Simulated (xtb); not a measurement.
CH3AsCuN: geometry relaxation (part 1 of 4)

- system: CH3AsCuN (Cu(AsH3)(CN)), SMILES N#[C][Cu]<-[AsH3]
- method: GFN2-xTB (xtb 6.7.1)

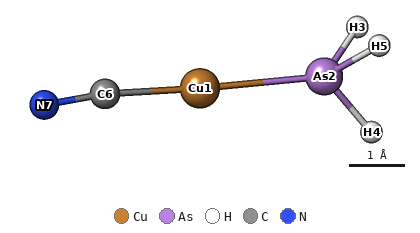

Fig. 1: The input geometry (ball-and-stick view, seen at a tilt; atoms are numbered from 1 in the order of the input). Sticks mark near contacts.

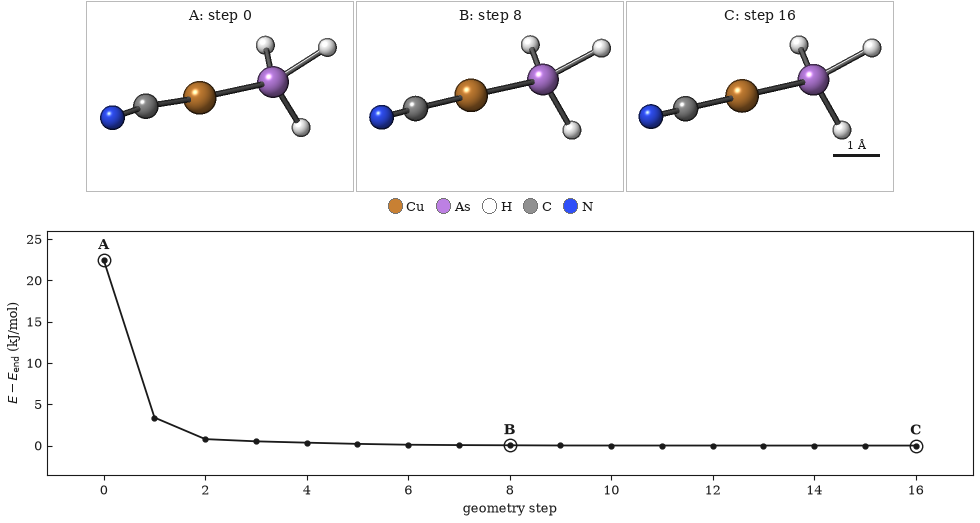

Fig. 2: Frames of the relaxation (ball-and-stick view, seen at a tilt) above the curves, on which the letters mark them (steps are counted from 0).

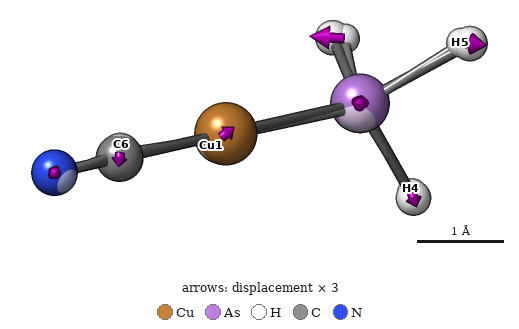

Fig. 3: Start (faint) and end (solid) with the displacements as pink arrows, magnified 3 times (ball-and-stick view, seen at a tilt). The two geometries are laid on each other by the best rigid fit. The largest move after the best rigid fit is that of H3, 0.14 Å. By element the largest moves are H 0.14 Å, As 0.07 Å, Cu 0.07 Å, C 0.06 Å, N 0.05 Å. Distances before and after: As2–H5 1.423 → 1.481 Å, Cu1–C6 1.827 → 1.881 Å, As2–H4 1.437 → 1.481 Å, As2–H3 1.521 → 1.481 Å. Among the angles that change: H3–As2–H5 83.1° → 93.3°, H3–As2–H4 86.4° → 93.3°, Cu1–C6–N7 173.3° → 180.0°. The energy falls by 22.5 kJ/mol in 16 geometry steps. (Atoms are counted from 1 in the order of the input.)

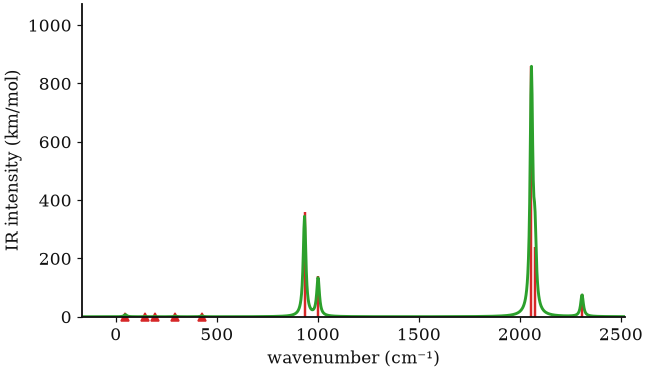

Fig. 4: Harmonic infrared spectrum, unscaled: sticks (degenerate modes added up, dark ones marked on the axis) with a Lorentzian envelope of 16 cm⁻¹ full width, scaled to the tallest stick. 15 modes from 48 to 2308 cm⁻¹, none imaginary. The strongest line is at 2057 cm⁻¹ (859 km/mol). All modes, in cm⁻¹ (km/mol): 48 (3.8), 48 (3.8), 146 (0.9), 192 (0.4), 192 (0.4), 295 (1.2), 295 (1.2), 425 (2.9), 934 (360), 1001 (69), 1001 (69), 2057 (429), 2057 (429), 2074 (241), 2308 (78).

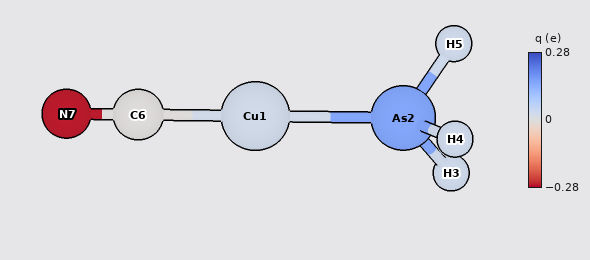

Fig. 5: Mulliken charges, as the colour of each atom (ball-and-stick view, seen at a tilt; atoms are numbered from 1 in the order of the input). By element: Cu +0.03, As +0.15, H +0.03, C 0.00 and N −0.27 e.

The input that produced these results follows, with the program's output.

### The input (coord)
```
$coord
     -0.040270063716     -0.050039947780     -1.988596595466  cu
     -0.038833871861      0.027382131546      2.465846928240  as
      1.016049045428     -1.982398293777      4.230605464245  h
     -2.208447332805      0.077233106713      4.097776614945  h
      1.382391351947      1.685711292211      4.033960563716  h
      0.138044493404      0.055406769974     -5.434247622064  c
      0.004648726267      0.198591318437     -7.662612668223  n
$end
```

Command:
```bash
xtb coord --ohess extreme --gfn 2 > xtb.out 2> xtb.err
```

### What the program printed
```
* xtb version 6.7.1
   ID    Z sym.   atoms
    1   29 cu     1
    2   33 as     2
    3    1 h      3-5
    4    6 c      6
    5    7 n      7

           -------------------------------------------------
          |                Calculation Setup                |
           -------------------------------------------------

          program call               : xtb coord --ohess extreme --gfn 2
          coordinate file            : coord
          omp threads                :                     1

           -------------------------------------------------
          |                 G F N 2 - x T B                 |
           -------------------------------------------------

      * Hamiltonian:
        H0-scaling (s, p, d)           1.850000    2.230000    2.230000
        zeta-weighting                 0.500000
      * Dispersion:
        s8                             2.700000
        a1                             0.520000
        a2                             5.000000
        s9                             5.000000
      * Repulsion:
        kExp                           1.500000    1.000000
        rExp                           1.000000
      * Coulomb:
        alpha                          2.000000
        third order                    shell-resolved
        anisotropic                    true
        a3                             3.000000
        a5                             4.000000
        cn-shift                       1.200000
        cn-exp                         4.000000
        max-rad                        5.000000

          ...................................................
          :                      SETUP                      :
          :.................................................:
          :  # basis functions                  31          :
          :  # atomic orbitals                  29          :
          :  # shells                           13          :
          :  # electrons                        28          :
          :  max. iterations                   250          :
          :  Hamiltonian                  GFN2-xTB          :
          :  restarted?                      false          :
          :  GBSA solvation                  false          :
          :  PC potential                    false          :
          :  electronic temp.          300.0000000     K    :
          :  accuracy                    1.0000000          :
          :  -> integral cutoff          0.2500000E+02      :
          :  -> integral neglect         0.1000000E-07      :
          :  -> SCF convergence          0.1000000E-05 Eh   :
          :  -> wf. convergence          0.1000000E-03 e    :
          :  Broyden damping             0.4000000          :
          :  net charge                          0          :
          :  unpaired electrons                  0          :
          ...................................................

 iter      E             dE          RMSdq      gap      omega  full diag
   1    -12.8476585 -0.128477E+02  0.138E+01    3.42       0.0  T
   2    -12.8367075  0.109510E-01  0.939E+00    3.37       1.0  T
   3    -12.6219323  0.214775E+00  0.690E+00    2.69       1.0  T
   4    -12.8915653 -0.269633E+00  0.163E+00    2.95       1.0  T
   5    -12.8929730 -0.140773E-02  0.126E+00    2.95       1.0  T
   6    -12.8931091 -0.136124E-03  0.359E-01    2.81       1.0  T
   7    -12.8932933 -0.184147E-03  0.216E-01    2.85       1.0  T
   8    -12.8933735 -0.802430E-04  0.555E-02    2.86       1.0  T
   9    -12.8933749 -0.142070E-05  0.290E-02    2.85       1.3  T
  10    -12.8933755 -0.589665E-06  0.138E-02    2.85       2.7  T
  11    -12.8933756 -0.850750E-07  0.291E-03    2.84      13.0  T
  12    -12.8933756 -0.112683E-07  0.808E-04    2.84      46.8  T
  13    -12.8933756 -0.173081E-08  0.278E-04    2.84     135.7  T

   *** convergence criteria satisfied after 13 iterations ***

         #    Occupation            Energy/Eh            Energy/eV
      -------------------------------------------------------------
         1        2.0000           -0.6797539             -18.4970
       ...           ...                  ...                  ...
         8        2.0000           -0.4193196             -11.4103
         9        2.0000           -0.3782485             -10.2927
        10        2.0000           -0.3751106             -10.2073
        11        2.0000           -0.3747731             -10.1981
        12        2.0000           -0.3572319              -9.7208
        13        2.0000           -0.3572185              -9.7204
        14        2.0000           -0.3494340              -9.5086 (HOMO)
        15                         -0.2448942              -6.6639 (LUMO)
        16                         -0.2201279              -5.9900
        17                         -0.1789031              -4.8682
        18                         -0.1759245              -4.7871
        19                         -0.1128684              -3.0713
       ...                                ...                  ...
        29                          0.9662258              26.2923
      -------------------------------------------------------------
                  HL-Gap            0.1045398 Eh            2.8447 eV
             Fermi-level           -0.2971641 Eh           -8.0862 eV

 SCC (total)                   0 d,  0 h,  0 min,  0.010 sec
 SCC setup                      ...        0 min,  0.000 sec (  1.480%)
 Dispersion                     ...        0 min,  0.000 sec (  0.465%)
 classical contributions        ...        0 min,  0.000 sec (  0.181%)
 integral evaluation            ...        0 min,  0.001 sec ( 14.213%)
 iterations                     ...        0 min,  0.006 sec ( 56.497%)
 molecular gradient             ...        0 min,  0.003 sec ( 25.333%)
 printout                       ...        0 min,  0.000 sec (  1.601%)

         :::::::::::::::::::::::::::::::::::::::::::::::::::::
         ::                     SUMMARY                     ::
         :::::::::::::::::::::::::::::::::::::::::::::::::::::
         :: total energy             -12.779104061777 Eh    ::
         :: gradient norm              0.111680399713 Eh/a0 ::
         :: HOMO-LUMO gap              2.844673595544 eV    ::
         ::.................................................::
         :: SCC energy               -12.893379901104 Eh    ::
         :: -> isotropic ES            0.020113847695 Eh    ::
         :: -> anisotropic ES          0.007380267057 Eh    ::
         :: -> anisotropic XC         -0.000535682827 Eh    ::
         :: -> dispersion             -0.003662231850 Eh    ::
         :: repulsion energy           0.114275839327 Eh    ::
         :: add. restraining           0.000000000000 Eh    ::
         :: total charge               0.000000000000 e     ::
         :::::::::::::::::::::::::::::::::::::::::::::::::::::

      -----------------------------------------------------------
     |                   =====================                   |
     |                        A N C O P T                        |
     |                   =====================                   |
     |               Approximate Normal Coordinate               |
     |                Rational Function Optimizer                |
      -----------------------------------------------------------
      -----------------------------------------------------------
     |                   =====================                   |
     |                        A N C O P T                        |
     |                   =====================                   |
     |               Approximate Normal Coordinate               |
     |                Rational Function Optimizer                |
      -----------------------------------------------------------

          ...................................................
          :                      SETUP                      :
          :.................................................:
          :   optimization level           extreme          :
          :   max. optcycles                   200          :
          :   ANC micro-cycles                  20          :
          :   degrees of freedom                15          :
          :.................................................:
          :   RF solver                   davidson          :
          :   write xtbopt.log                true          :
          :   linear?                        false          :
          :   energy convergence         0.5000000E-07 Eh   :
          :   grad. convergence          0.5000000E-04 Eh/α :
          :   maxmium RF displ.          1.0000000          :
          :   Hlow (freq-cutoff)         0.1000000E-01      :
          :   Hmax (freq-cutoff)         5.0000000          :
          :   S6 in model hess.         20.0000000          :
          ...................................................

generating ANC from exact Hessian ...
Using Lindh-Hessian (1995)
 Shifting diagonal of input Hessian by    1.0487672036978922E-002
 Lowest  eigenvalues of input Hessian
    0.000000    0.010000    0.010177    0.000000    0.000000    0.000000
    0.000000    0.000000    0.011709    0.012848    0.016093    0.019117
    0.022137    0.028673    0.053745    0.249841    0.395508    0.521196
 Highest eigenvalues
    0.249841    0.395508    0.521196    0.580818    0.614976    2.227062

........................................................................
.............................. CYCLE    1 ..............................
........................................................................

 iter      E             dE          RMSdq      gap      omega  full diag
   1    -12.8933756 -0.128934E+02  0.739E-05    2.84       0.0  T
   2    -12.8933756 -0.173905E-11  0.556E-05    2.84     679.9  T
   3    -12.8933756  0.150990E-12  0.326E-05    2.84    1161.0  T
     SCC iter.                  ...        0 min,  0.002 sec
     gradient                   ...        0 min,  0.003 sec
 * total energy  :   -12.7791041 Eh     change       -0.3006306E-10 Eh
   gradient norm :     0.1116804 Eh/α   predicted     0.0000000E+00 (-100.00%)
   displ. norm   :     0.5031234 α      lambda       -0.1797960E-01
   maximum displ.:     0.3868445 α      in ANC's #6, #7, #9, ...

........................................................................
.............................. CYCLE    2 ..............................
........................................................................

 iter      E             dE          RMSdq      gap      omega  full diag
   1    -12.9134535 -0.129135E+02  0.174E+00    3.15       0.0  T
   2    -12.9135492 -0.956555E-04  0.102E+00    3.12       1.0  T
   3    -12.9135733 -0.241763E-04  0.182E-01    3.10       1.0  T
   4    -12.9135310  0.423098E-04  0.132E-01    3.10       1.0  T
   5    -12.9135855 -0.544938E-04  0.450E-02    3.10       1.0  T
   6    -12.9135877 -0.220234E-05  0.198E-02    3.10       1.9  T
   7    -12.9135879 -0.187574E-06  0.759E-03    3.10       5.0  T
   8    -12.9135879 -0.206780E-07  0.212E-03    3.10      17.8  T
   9    -12.9135879 -0.135811E-08  0.520E-04    3.10      72.6  T
  10    -12.9135879 -0.323332E-10  0.277E-04    3.10     136.4  T
     SCC iter.                  ...        0 min,  0.004 sec
     gradient                   ...        0 min,  0.003 sec
 * total energy  :   -12.7863640 Eh     change       -0.7259949E-02 Eh
   gradient norm :     0.0191044 Eh/α   predicted    -0.1126542E-01 (  55.17%)
   displ. norm   :     0.1873933 α      lambda       -0.1906485E-02
   maximum displ.:     0.1418732 α      in ANC's #6, #1, #2, ...

........................................................................
.............................. CYCLE    3 ..............................
........................................................................

 iter      E             dE          RMSdq      gap      omega  full diag
   1    -12.9156248 -0.129156E+02  0.609E-01    3.12       0.0  T
   2    -12.9156336 -0.880632E-05  0.362E-01    3.12       1.0  T
   3    -12.9156394 -0.585156E-05  0.668E-02    3.13       1.0  T
   4    -12.9156400 -0.578695E-06  0.182E-02    3.12       2.1  T
   5    -12.9156397  0.286386E-06  0.116E-02    3.13       3.3  T
   6    -12.9156401 -0.390963E-06  0.481E-03    3.13       7.9  T
   7    -12.9156402 -0.496465E-07  0.203E-03    3.12      18.6  T
   8    -12.9156402 -0.997789E-09  0.546E-04    3.12      69.2  T
   9    -12.9156402 -0.496669E-10  0.336E-04    3.12     112.4  T
     SCC iter.                  ...        0 min,  0.004 sec
     gradient                   ...        0 min,  0.003 sec
 * total energy  :   -12.7873578 Eh     change       -0.9937641E-03 Eh
   gradient norm :     0.0126519 Eh/α   predicted    -0.9867172E-03 (  -0.71%)
   displ. norm   :     0.0787701 α      lambda       -0.3254183E-03
   maximum displ.:     0.0422776 α      in ANC's #7, #4, #3, ...

........................................................................
.............................. CYCLE    4 ..............................
........................................................................

 iter      E             dE          RMSdq      gap      omega  full diag
   1    -12.9116178 -0.129116E+02  0.268E-01    3.15       0.0  T
   2    -12.9116230 -0.524263E-05  0.173E-01    3.15       1.0  T
   3    -12.9116201  0.293758E-05  0.571E-02    3.14       1.0  T
   4    -12.9116264 -0.629633E-05  0.366E-02    3.14       1.0  T
   5    -12.9116276 -0.119745E-05  0.107E-02    3.14       3.5  T
   6    -12.9116277 -0.164187E-06  0.418E-03    3.14       9.0  T
   7    -12.9116277 -0.408447E-08  0.183E-03    3.14      20.7  T
   8    -12.9116277 -0.641256E-09  0.708E-04    3.14      53.4  T
   9    -12.9116277 -0.131353E-09  0.406E-04    3.14      93.2  T
     SCC iter.                  ...        0 min,  0.004 sec
     gradient                   ...        0 min,  0.003 sec
 * total energy  :   -12.7874600 Eh     change       -0.1022194E-03 Eh
   gradient norm :     0.0089602 Eh/α   predicted    -0.1637198E-03 (  60.17%)
   displ. norm   :     0.0714418 α      lambda       -0.1749692E-03
   maximum displ.:     0.0473103 α      in ANC's #5, #2, #9, ...
```

Run time: the xtb run behind this (7 atoms in its input) took 0.62 s (wall time) on one thread of Intel Xeon at 2.5 GHz (Skylake/Cascade Lake). The host was shared, so the time is rough.
